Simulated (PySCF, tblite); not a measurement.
# C₄H₁₁FGe₂: geometry, infrared bands and NMR shifts

What infrared bands and NMR shifts should C₄H₁₁FGe₂ (`FC[CH2][GeH]1[CH2][GeH2][CH2]1`) show?

Computed with tblite 0.8.0 and PySCF 2.14.0, with density-fitted response routines of our own, on a single molecule in the gas phase. Atoms are numbered from 0 throughout.

## 1. The molecule as given

18 atoms, charge 0, multiplicity 1; geometry from: force field or distance geometry start.

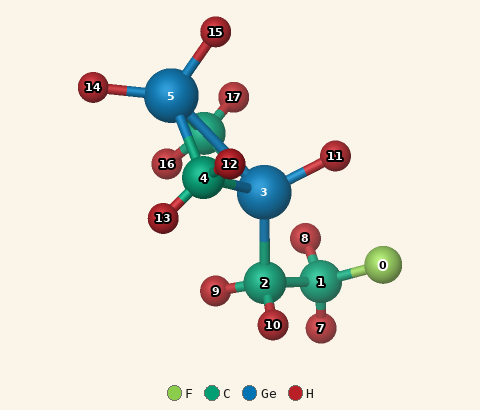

The starting geometry (fluorine green, carbon teal, germanium blue, hydrogen red), atoms numbered.

## 2. Relaxing the molecule with GFN2-xTB

The job: settings as JSON, then the geometry in Å.

```
{"job": {"kind": "relax", "xc": "GFN2-xTB", "basis": "xTB"}, "charge": 0, "multiplicity": 1}
F     -2.463200     1.564800     0.970900
C     -2.568900     0.312400     0.416600
C     -1.694100     0.192000    -0.818600
Ge     0.104100     0.569700    -0.243900
C      1.460400     0.623600    -1.591600
Ge     2.510000    -0.559400    -0.463200
C      0.893700    -1.109600     0.423400
H     -3.580900     0.004700     0.223100
H     -2.142000    -0.436400     1.166600
H     -1.743800    -0.861000    -1.148200
H     -2.048400     0.850300    -1.648000
H      0.230200     1.617400     0.902400
H      1.956000     1.613000    -1.699400
H      1.148900     0.161300    -2.566000
H      3.218900    -1.640700    -1.282900
H      3.387800     0.247800     0.535800
H      0.379400    -1.998400     0.010700
H      0.943000    -1.145200     1.535800
```

Command:

```sh
> OMP_NUM_THREADS=1 python probes_run.py task.json out
```

This one command runs all jobs of the session in turn.

The program printed:

```text
step      E/eV     max force
  0    -617.02396    2.051
  1    -617.25922    0.704
  2    -617.33142    0.730
  3    -617.39744    0.618
  4    -617.45759    0.591
  5    -617.49454    0.372
  6    -617.51882    0.341
  7    -617.53440    0.297
  8    -617.54748    0.305
  9    -617.55980    0.255
 10    -617.57056    0.245
 11    -617.57984    0.248
 12    -617.58890    0.230
 13    -617.59760    0.234
 14    -617.60469    0.186
 15    -617.60976    0.156
 16    -617.61336    0.134
 17    -617.61655    0.112
 18    -617.61990    0.150
 19    -617.62320    0.162
 20    -617.62633    0.163
 21    -617.62917    0.123
 22    -617.63159    0.121
 23    -617.63369    0.111
 24    -617.63553    0.103
 25    -617.63705    0.092
 26    -617.63836    0.109
 27    -617.63960    0.115
 28    -617.64091    0.097
 29    -617.64229    0.099
 30    -617.64364    0.081
 31    -617.64492    0.108
 32    -617.64617    0.102
 33    -617.64742    0.092
 34    -617.64870    0.092
 35    -617.65015    0.110
 36    -617.65197    0.144
 37    -617.65409    0.130
 38    -617.65601    0.102
 39    -617.65738    0.082
 40    -617.65843    0.097
 41    -617.65960    0.123
 42    -617.66112    0.125
 43    -617.66281    0.091
 44    -617.66438    0.087
 45    -617.66586    0.081
 46    -617.66749    0.123
 47    -617.66936    0.128
 48    -617.67121    0.103
 49    -617.67264    0.076
 50    -617.67344    0.090
 51    -617.67438    0.110
 52    -617.67520    0.079
 53    -617.67659    0.082
 54    -617.67728    0.094
 55    -617.67866    0.096
 56    -617.67986    0.092
 57    -617.68117    0.112
 58    -617.68221    0.094
 59    -617.68300    0.059
 60    -617.68359    0.158
 61    -617.68462    0.086
 62    -617.68613    0.074
 63    -617.68727    0.077
 64    -617.68854    0.083
 65    -617.68996    0.078
 66    -617.69155    0.097
 67    -617.69304    0.086
 68    -617.69410    0.079
 69    -617.69476    0.050
 70    -617.69525    0.051
 71    -617.69571    0.060
 72    -617.69620    0.055
 73    -617.69677    0.050
 74    -617.69738    0.053
 75    -617.69798    0.063
 76    -617.69867    0.096
 77    -617.69951    0.087
 78    -617.70090    0.056
 79    -617.70181    0.064
 80    -617.70314    0.081
 81    -617.70439    0.090
 82    -617.70602    0.085
 83    -617.70791    0.078
 84    -617.70988    0.097
 85    -617.71150    0.092
 86    -617.71291    0.098
 87    -617.71417    0.075
 88    -617.71551    0.075
 89    -617.71686    0.085
 90    -617.71850    0.069
 91    -617.71985    0.084
 92    -617.72107    0.075
 93    -617.72242    0.089
 94    -617.72367    0.106
 95    -617.72498    0.090
 96    -617.72603    0.074
 97    -617.72702    0.060
 98    -617.72751    0.058
 99    -617.72874    0.066
100    -617.72940    0.066
101    -617.72985    0.048
102    -617.73014    0.042
103    -617.73035    0.034
104    -617.73050    0.031
105    -617.73062    0.026
106    -617.73076    0.023
107    -617.73088    0.031
108    -617.73100    0.034
109    -617.73110    0.031
110    -617.73119    0.025
111    -617.73128    0.018
112    -617.73137    0.021
113    -617.73146    0.022
114    -617.73155    0.023
115    -617.73166    0.025
116    -617.73182    0.034
117    -617.73203    0.038
118    -617.73222    0.029
119    -617.73237    0.023
120    -617.73249    0.024
121    -617.73264    0.032
122    -617.73282    0.037
123    -617.73301    0.034
124    -617.73315    0.026
125    -617.73326    0.023
126    -617.73337    0.022
127    -617.73348    0.023
128    -617.73360    0.022
129    -617.73372    0.022
130    -617.73382    0.026
131    -617.73391    0.025
132    -617.73398    0.019
133    -617.73408    0.020
134    -617.73416    0.022
135    -617.73428    0.024
136    -617.73437    0.022
137    -617.73445    0.021
138    -617.73451    0.020
139    -617.73456    0.019
140    -617.73462    0.016
141    -617.73467    0.013
142    -617.73471    0.017
143    -617.73477    0.018
144    -617.73483    0.018
145    -617.73489    0.014
146    -617.73493    0.014
147    -617.73497    0.012
148    -617.73499    0.010
```

The steps of the relaxation: (not every step is listed)

```
step  energy from step 0 (eV)  largest force (eV/Å)
   0                   0.0000                2.0510
   1                  -0.2353                0.7044
   2                  -0.3075                0.7297
   3                  -0.3735                0.6182
   4                  -0.4336                0.5914
   5                  -0.4706                0.3725
   6                  -0.4949                0.3411
   7                  -0.5104                0.2973
   8                  -0.5235                0.3055
  21                  -0.6052                0.1234
  34                  -0.6247                0.0916
  47                  -0.6454                0.1277
  60                  -0.6596                0.1583
  73                  -0.6728                0.0503
  86                  -0.6889                0.0985
  99                  -0.7048                0.0658
 112                  -0.7074                0.0205
 125                  -0.7093                0.0228
 138                  -0.7106                0.0199
 143                  -0.7108                0.0182
 144                  -0.7109                0.0175
 145                  -0.7109                0.0144
 146                  -0.7110                0.0145
 147                  -0.7110                0.0123
 148                  -0.7110                0.0100
```

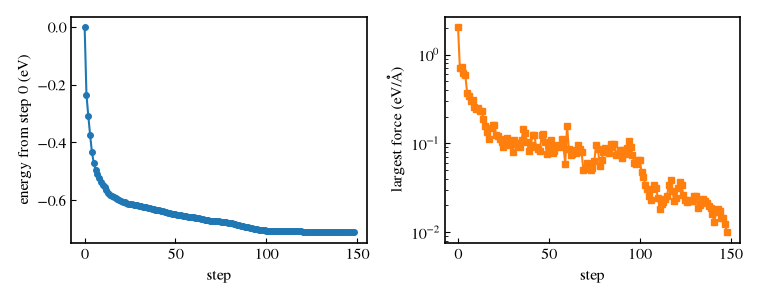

Energy and force, step by step.

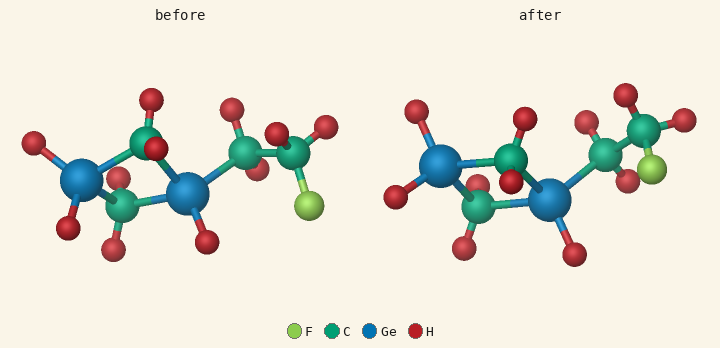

The geometry before (left) and after (right).

Distances of close pairs at the start and the end, largest changes first:

```
   bond  before (Å)  after (Å)  change (Å)
Ge3–Ge5       2.667      2.828      +0.162
 Ge3–C4       1.913      2.009      +0.096
 C2–Ge3       1.925      2.003      +0.078
 Ge5–C6       1.924      1.991      +0.067
  C1–H8       1.143      1.093      -0.049
 C4–Ge5       1.943      1.991      +0.048
Ge5–H15       1.556      1.511      -0.044
Ge3–H11       1.558      1.517      -0.041
```

The next job starts from the end point, and lists it.

## 3. Infrared spectrum with GFN2-xTB

The job: settings as JSON, then the geometry in Å.

```
{"job": {"kind": "ir", "xc": "GFN2-xTB", "basis": "xTB"}, "charge": 0, "multiplicity": 1}
F     -2.234874     0.569010     1.388962
C     -2.556703    -0.162694     0.257305
C     -1.724241     0.351875    -0.893684
Ge     0.088884     0.812209    -0.177179
C      1.541838     0.700054    -1.559782
Ge     2.389723    -0.790181    -0.547698
C      0.972689    -0.664194     0.845644
H     -3.634844    -0.052190     0.107187
H     -2.316895    -1.202264     0.495543
H     -1.668727    -0.399653    -1.678114
H     -2.173311     1.248668    -1.317488
H      0.032748     2.140432     0.554583
H      2.154859     1.591447    -1.654493
H      1.197003     0.430999    -2.554839
H      2.428146    -2.111446    -1.282982
H      3.795074    -0.526654    -0.058367
H      0.370788    -1.560346     0.970845
H      1.329084    -0.368754     1.828142
```

The program printed:

```text
mode    cm-1     km/mol
  1      22.7      1.20
  2      45.7      2.13
  3      99.7      2.26
  4     107.8      4.09
  5     145.8      1.89
  6     197.4      4.85
  7     238.0      1.48
  8     375.1     23.47
  9     421.8      8.08
 10     460.7      0.65
 11     499.4      1.95
 12     525.4     58.08
 13     551.5      1.43
 14     565.8      1.25
 15     575.9     97.41
 16     584.6     11.37
 17     642.2      8.16
 18     657.0    105.12
 19     681.6    266.00
 20     702.5    320.04
 21     760.7     71.25
 22     819.8    237.06
 23     916.7     13.41
 24     924.5     32.09
 25     928.2      3.80
 26     954.4     38.51
 27    1027.2      0.88
 28    1030.6     47.94
 29    1061.1     34.59
 30    1154.0     19.87
 31    1173.2     17.68
 32    1245.9      2.15
 33    1314.2     10.25
 34    1420.4      0.70
 35    1425.9      4.08
 36    1442.9      1.51
 37    1458.8      0.69
 38    1865.6    548.45
 39    1877.6    356.33
 40    1950.4    604.73
 41    2941.9     48.66
 42    2954.8     22.03
 43    2987.9     22.93
 44    2990.3     14.31
 45    2991.7     52.31
 46    3000.7      8.32
 47    3003.9     45.20
 48    3004.5     28.34
```

The strongest bands and the atoms that carry them (share of the mass-weighted mode):

```
cm⁻¹  km/mol                                 atoms
 576    97.4                     C2 28 %, H11 23 %
 657   105.1           H14 44 %, C6 19 %, H16 11 %
 682   266.0  C6 16 %, H11 15 %, C4 14 %, H17 12 %
 702   320.0                    H11 33 %, H15 30 %
 820   237.1                    H15 48 %, H14 48 %
1866   548.5                    H14 53 %, H15 43 %
1878   356.3                              H11 95 %
1950   604.7                    H15 54 %, H14 44 %
```

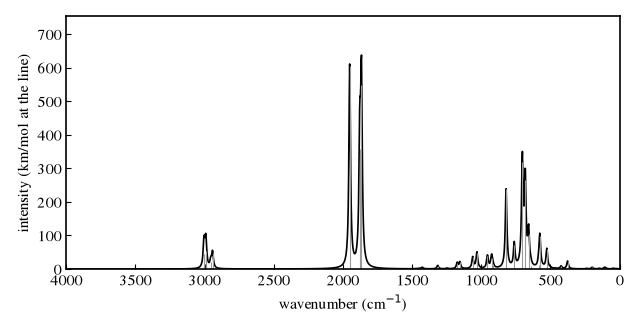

The infrared spectrum from these modes, unscaled. Lines are broadened to a width of 14 cm⁻¹ (Lorentzian).

## 4. NMR shieldings: PBE0/pcSseg-1

The job, as its differences from that of step 3:

```diff
@@ -1,2 +1,2 @@
-{"job": {"kind": "ir", "xc": "GFN2-xTB", "basis": "xTB"}, "charge": 0, "multiplicity": 1}
+{"job": {"kind": "nmr", "xc": "PBE0", "basis": "pcSseg-1"}, "charge": 0, "multiplicity": 1}
 F     -2.234874     0.569010     1.388962
```

Method: GIAO PBE0/pcSseg-1 NMR shielding, non-relativistic, gas phase.

The program printed:

```text
coarse grid: 68048 points
cycle   1  E = -4411.4399030262  dE = -8.118e-01  |g| = 1.333e+00  |ddm| = 3.943e+00
cycle   2  E = -4411.3356241066  dE =  1.043e-01  |g| = 1.464e+00  |ddm| = 1.508e+00
cycle   3  E = -4411.5941609098  dE = -2.585e-01  |g| = 1.568e-01  |ddm| = 9.927e-01
cycle   4  E = -4411.5982220611  dE = -4.061e-03  |g| = 6.850e-02  |ddm| = 1.562e-01
cycle   5  E = -4411.5990581063  dE = -8.360e-04  |g| = 6.983e-03  |ddm| = 5.547e-02
cycle   6  E = -4411.5990687517  dE = -1.065e-05  |g| = 2.192e-03  |ddm| = 8.854e-03
cycle   7  E = -4411.5990698895  dE = -1.138e-06  |g| = 5.552e-04  |ddm| = 2.318e-03
final grid: 141608 points
cycle   8  E = -4411.5990584440  dE = -3.303e-08  |g| = 6.595e-04  |ddm| = 2.262e-03
cycle   9  E = -4411.5990583639  dE =  8.007e-08  |g| = 8.998e-04  |ddm| = 1.316e-03
cycle  10  E = -4411.5990585439  dE = -1.800e-07  |g| = 5.738e-05  |ddm| = 7.505e-04
cycle  11  E = -4411.5990585446  dE = -6.139e-10  |g| = 9.151e-06  |ddm| = 5.120e-05
converged SCF energy = -4411.5990585446

GIAO shielding tensors (ppm)
atom      isotropic    diamagn.    paramagn.     s11        s22        s33       span
  0 F      396.838     478.116     -81.278    337.548    385.603    467.363    129.815
  1 C      103.057     241.418    -138.361     62.140     84.709    162.322    100.182
  2 C      163.042     254.092     -91.050    135.131    169.512    184.483     49.352
  3 Ge    1360.998    2754.785   -1393.786   1270.884   1366.778   1445.333    174.448
  4 C      180.891     255.121     -74.230    148.461    191.493    202.719     54.257
  5 Ge    1449.006    2755.460   -1306.454   1345.184   1419.572   1582.262    237.078
  6 C      181.866     251.371     -69.504    147.190    195.237    203.172     55.982
  7 H       26.592      26.669      -0.078     21.755     25.987     32.033     10.278
  8 H       26.921      29.571      -2.650     23.374     26.114     31.276      7.902
  9 H       30.434      32.358      -1.924     25.890     29.169     36.242     10.352
 10 H       29.801      30.743      -0.942     25.363     27.592     36.450     11.087
 11 H       26.272      30.040      -3.768     19.629     21.996     37.191     17.561
 12 H       30.533      30.764      -0.231     25.478     27.230     38.892     13.413
 13 H       30.737      31.436      -0.699     25.778     27.906     38.526     12.748
 14 H       26.886      28.991      -2.105     21.084     21.265     38.308     17.224
 15 H       26.887      28.894      -2.007     20.846     21.185     38.631     17.784
 16 H       30.458      31.504      -1.046     24.952     28.577     37.845     12.893
 17 H       30.464      30.676      -0.212     25.218     27.517     38.656     13.438
```

It took 55 s on 1 thread of Arm Neoverse V1, shared host; peak memory 1 GiB.

Shifts follow as δ = σ(reference) − σ, with reference shieldings (ppm) from runs at the same level and on the same kind of geometry: 1H TMS 31.72, 13C TMS 186.9, 19F CFCl3 170.9, 73Ge GeMe4 1331. The references are single molecules in the gas phase, so shifts against H2O, NH3, PH3, H3PO4 or CFCl3 are not on the usual liquid scales and can be off by tens of ppm. Atoms listed in one row are averaged.

```
   atoms                                                  environment  σ (ppm)  δ (ppm)
      C1                                          sp3 CH2 bonded to F    103.1     83.9
      C2                                         sp3 CH2 bonded to Ge    163.0     23.9
  C4, C6                                       sp3 CH2 bonded to 2 Ge    181.4      5.5
     H11  hydrogen on a germanium bonded to 3 C, in a 4-membered ring    26.27     5.44
  H7, H8                           hydrogen on an sp3 CH2 bonded to F    26.76     4.96
     H14  hydrogen on a germanium bonded to 2 C, in a 4-membered ring    26.89     4.83
     H15  hydrogen on a germanium bonded to 2 C, in a 4-membered ring    26.89     4.83
 H9, H10                          hydrogen on an sp3 CH2 bonded to Ge    30.12     1.60
H12, H17                        hydrogen on an sp3 CH2 bonded to 2 Ge    30.50     1.22
H13, H16                        hydrogen on an sp3 CH2 bonded to 2 Ge    30.60     1.12
      F0                                    fluorine on an sp3 carbon    396.8   -225.9
     Ge3             germanium bonded to 3 C, H, in a 4-membered ring     1361      -30
     Ge5           germanium bonded to 2 C, 2 H, in a 4-membered ring     1449     -118
```

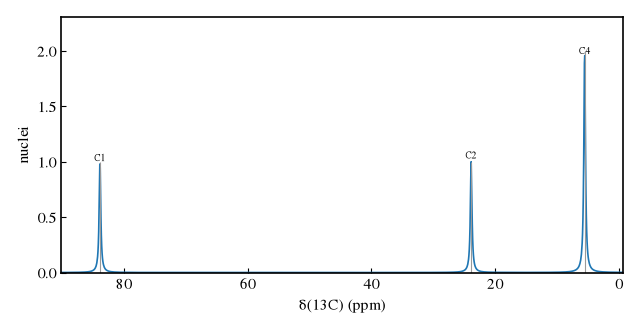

13C lines at the computed shifts, without couplings. Lines are broadened to a width of 0.31 ppm (Lorentzian).

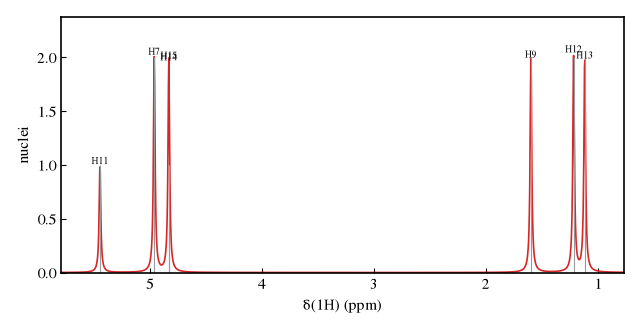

1H lines at the computed shifts, without couplings. Lines are broadened to a width of 0.02 ppm (Lorentzian).

The run also stored atomic charges by several schemes (e):

```
 atoms  Mulliken    IAO  Hirshfeld  ESP fit
    F0     -0.34  -0.33      -0.11    -0.28
    C1      0.17   0.05       0.02     0.24
    C2     -0.55  -0.52      -0.16    -0.39
   Ge3      0.62   0.78       0.36     0.70
C4, C6     -0.69  -0.77      -0.25    -0.67
   Ge5      0.42   0.63       0.33     0.56
```

Mulliken charges:

F0 -0.34; C1 0.17; C2 -0.55; Ge3 0.62; C4 -0.70; Ge5 0.42; C6 -0.69; H7 0.12; H8 0.11; H9 0.14; H10 0.15; H11 0.00; H12 0.15; H13 0.15; H14 -0.03; H15 -0.02; H16 0.15; H17 0.16

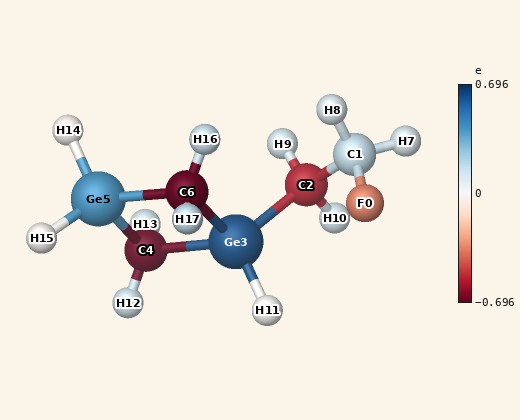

Mulliken charges, as colours on the atoms.

Mayer bond orders: F0–C1 0.86, C1–C2 1.03, C2–Ge3 0.90, Ge3–C4 0.92, C4–Ge5 0.93, Ge5–C6 0.92, C6–Ge3 0.92.

Ring of atoms Ge3, C4, Ge5, C6: NICS(0) -0.1, NICS(1) -0.3, NICS(1)zz 7.7 ppm (means of both faces).

## 5. Results

| quantity | value |
| --- | --- |
| strongest single infrared mode (GFN2-xTB) | 1950 cm⁻¹, 605 km/mol |
| zero-point energy (GFN2-xTB) | 81.1 kcal/mol |
| 13C shifts against TMS (PBE0/pcSseg-1, means over atoms taken as alike) | 83.9, 23.9, 5.5 ppm |
| 1H shifts against TMS (PBE0/pcSseg-1, means over atoms taken as alike) | 5.44, 4.96, 4.83, 4.83, 1.60, 1.22, 1.12 ppm |
| 19F shifts against CFCl3 (PBE0/pcSseg-1) | -225.9 ppm |
| 73Ge shifts against GeMe4 (PBE0/pcSseg-1) | -30, -118 ppm |

What this shows: The optimisation took 148 steps and gained 0.711 eV; among the close pairs (by a distance rule), Ge3–Ge5 changed most, from 2.667 to 2.828 Å. All 48 modes are real, so the xTB geometry is a minimum. The strongest single mode, at 1950 cm⁻¹, moves mainly H15 and H14. GFN2-xTB is a fitted tight-binding method: band positions and strengths are rough. Its intensities can rank the bands wrongly. The most deshielded carbon is C1 (sp3 CH2 bonded to F), at 83.9 ppm: pulled downfield by the heteroatom. At PBE0/pcSseg-1: Shielding is most anisotropic at Ge5 (span 237 ppm, paramagnetic term -1306 ppm). Spin-orbit coupling is left out, which matters for shieldings and couplings at and beside the heavy atoms.
